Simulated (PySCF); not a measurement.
**C₂H₈FGeOP: density, localisation and related maps**

The calculation's input:

```
{"job": {"kind": "uv", "xc": "PBE0", "basis": "def2-SVPD", "nstates": 6, "ntriplets": 2}, "charge": 0, "multiplicity": 1}
C     -1.758032    -0.707232    -0.561188
C     -1.000873    -0.760361     0.755564
O     -0.419017     0.481573     1.092236
Ge     0.934087     1.247508     0.288443
F      0.258990     2.178863    -1.083975
P      2.307355    -0.340850    -0.699100
H     -2.517921     0.068289    -0.517080
H     -1.070204    -0.467052    -1.371309
H     -2.229077    -1.666048    -0.761053
H     -0.223981    -1.537186     0.702694
H     -1.680167    -1.007829     1.578907
H      1.164300     2.384560     1.259241
H      3.064681    -0.496232     0.460611
H      3.169183     0.621525    -1.210961
```

Launched as:

```sh
OMP_NUM_THREADS=1 python probes_run.py task.json out
```

Geometry: GFN2-xTB.

Computed with PBE0/def2-SVPD, SCF density, gas phase in PySCF 2.14.0.

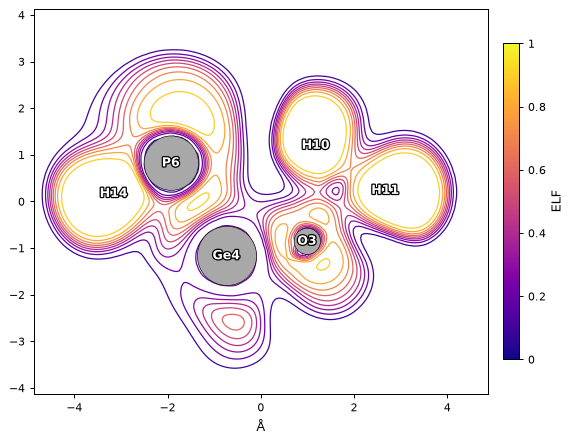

Figure 1. Electron localisation function on the plane of atoms O3, Ge4 and P6. Grey discs cover the atomic cores.

**What do the fields say about this system?**

The plane passes through O, Ge, P and H nuclei.
Ge–O (1.75 Å): the ELF peaks at about 0.85 in the valence shell of O, 0.6 Å from its nucleus, and is about 0.30 at the midpoint.
Ge–P (2.32 Å): the ELF peaks at about 0.90 between the atoms, as expected for a shared electron pair.
P–H (1.39 Å): the ELF climbs to about 1 towards the hydrogen, as it does in any bond to H.
The ELF also peaks beside O3 and P6, away from the bonds: lone-pair regions.

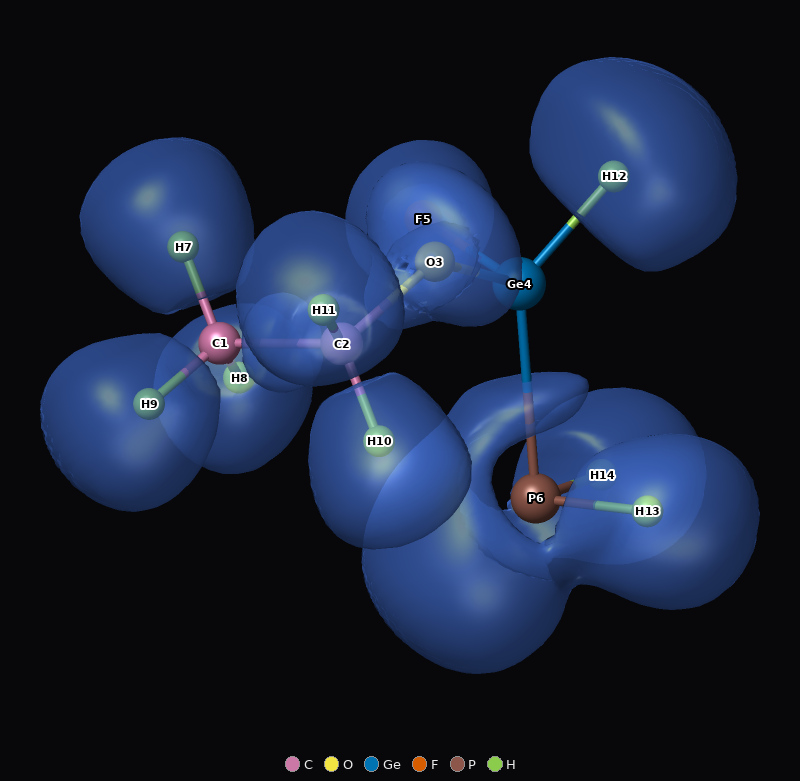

Figure 2. Isosurface of the ELF at 0.75 (blue), seen at a tilt. Core shells and regions of very low density are left out.

**Identify the bonds, lone pairs and shells in this picture.**

The ELF exceeds this value in one region between bonded C–C atoms (shared pairs), six regions around hydrogen nuclei, one region on O in which the atom's valence shell and bonds are merged, one region wrapped around F (its valence shell) and one joined region spread over several atoms (H, P), in which their bonds and any lone pairs are merged.


C–O (1.41 Å): the ELF peaks at about 0.90 between the atoms: a shared but strongly polarised pair. C–C (1.52 Å): the ELF peaks at about 0.95 between the atoms: localised, covalent bonding.

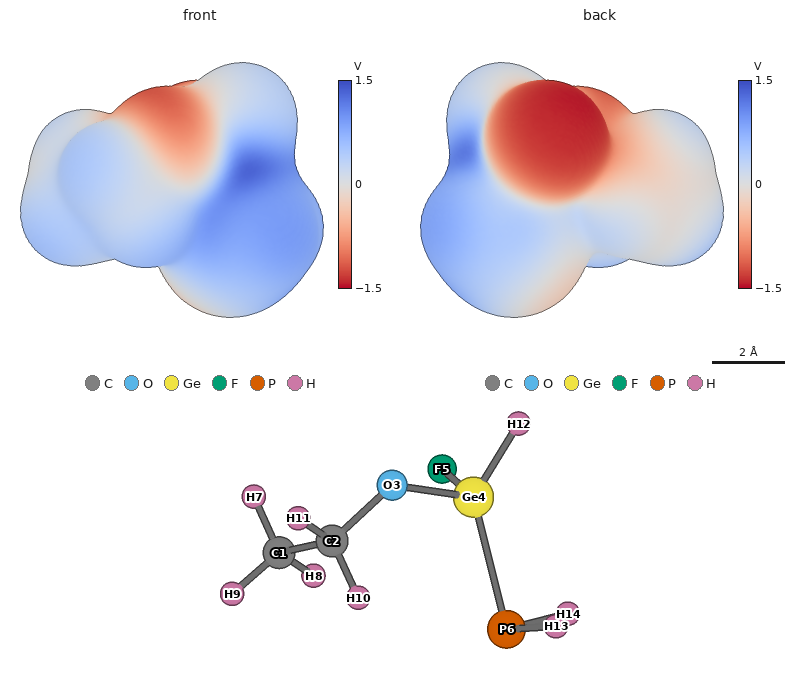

Figure 3. The electrostatic potential painted on the density surface at 0.001 e/bohr³, seen from the front and from behind; the colour scale runs from red (negative) to blue (positive). The bare structure is drawn below in the same view.

**Describe the electrostatic potential map.**

The most negative region (about −1.4 V) lies over F5, the most positive (about +1.2 V) over Ge4.

The TDDFT PBE0/def2-SVPD run behind this (14 atoms in its input) took 40 s on one thread of Arm Neoverse V1, with a peak memory of 0.84 GiB. The host was shared with other jobs.
